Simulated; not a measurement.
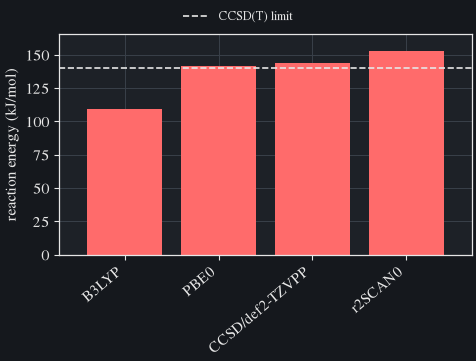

Electronic reaction energy of Ge₂H₄Cl₂ ([Cl][GeH2][GeH2][Cl]) → GeH₃Cl ([Cl][GeH3]) + GeHCl ([Cl][GeH]) [singlet] (SMILES in brackets) at several levels (functionals in def2-TZVPP unless a basis is named), isolated molecules at PBE0-D4 triple-zeta geometries, minima by their frequencies, no zero-point or thermal terms. The line is frozen-core CCSD(T) at the basis limit (MP2 extrapolated from triple and quadruple zeta, plus CCSD(T) less MP2 in a smaller set). The distance of CCSD/def2-TZVPP to the limit includes basis error. The limit lies 6.9 kJ/mol from CCSD(T)/def2-TZVPP, so the line itself is uncertain by a part of that.

Q: What do zero-point energy and temperature add?

A: Zero-point change −8.5 kJ/mol; at 298.15 K and 1 bar the CCSD(T) limit plus thermal terms gives an enthalpy of reaction of 132.8 and a free energy of 88.5 kJ/mol (harmonic PBE0-D4 modes, ideal gas).

Q: Give the values.

A:
```
          level  kJ/mol  less CCSD(T) limit
          B3LYP   109.2               −31.2
           PBE0   141.3                 0.9
CCSD/def2-TZVPP   143.9                 3.5
        r2SCAN0   153.0                12.6
  CCSD(T) limit   140.4                 0.0
```

Caveats: no scalar relativity up to krypton; outer-core shells are correlated without core-valence functions, which makes the correlated values less sure; one conformer of each flexible molecule.
